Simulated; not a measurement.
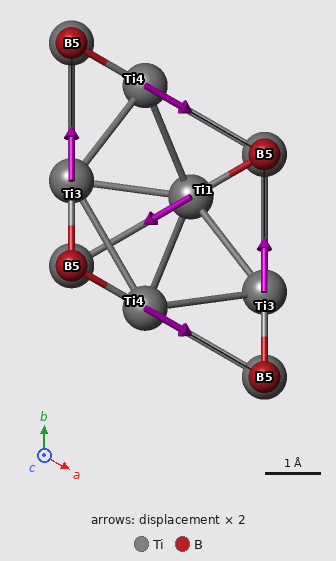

This is a relaxation of a crystal of Ti4B (a generated structure, set up in I-43m) (coarse preliminary run). The starting structure is drawn; purple arrows show the displacements (the part carried along by the change of the cell is left out), magnified 2 times.

A ball-and-stick model of the cell of the calculation, seen along the c axis.

The calculation used DFT PBE, scalar-relativistic, plane waves, PAW. Settings: plane-wave cutoff 420 eV; k-point mesh 6 × 6 × 6; occupations gaussian; smearing width 0.1 eV; no spin polarisation; cell and atoms relaxed; force threshold 0.04 eV/Å; at most 70 steps.

> What did the optimiser do to the structure, and how much energy did it gain?

Over 5 accepted moves (6 points after the start) the energy falls by 1976 meV per atom. Largest force component: 6.1 eV/Å at the start, under 0.0001 eV/Å at the end. Pressure: 77.05 GPa at the start and 0.38 GPa at the end. At 1 point the geometry stayed and the basis and grid were re-selected for the new cell (energy shift of 3.4 meV per atom at most each time). The largest moves relative to the cell, 0.54 Å, are those of Ti atoms. B stays in place. Cell: a = b = c 4.356 → 4.678 Å (+7.4 %). Volume +23.9 %. Near-neighbour distances that change, for instance: Ti–Ti 2.713 → 3.798 Å, B–Ti 1.661 → 2.326 Å, B–Ti 2.694 → 2.352 Å, Ti–Ti 2.652 → 2.701 Å. Near contacts open: Ti–Ti (2.71 → 3.80 Å). The space group, which depends on the tolerance, stays I-43m (No. 217).

Time and hardware: the PBE cell relaxation behind this (5 atoms in its input) took 29 s (wall time) on one thread of Intel Xeon at 2.7 GHz, with a peak memory of 0.37 GiB. Launch command: `dft run input.yaml --threads 1 --pin off --max-ram 2560MiB --backend cpu --events-out ev --progress --plain --runs-dir out`. The host was shared, so the time is rough. The program was a development build.
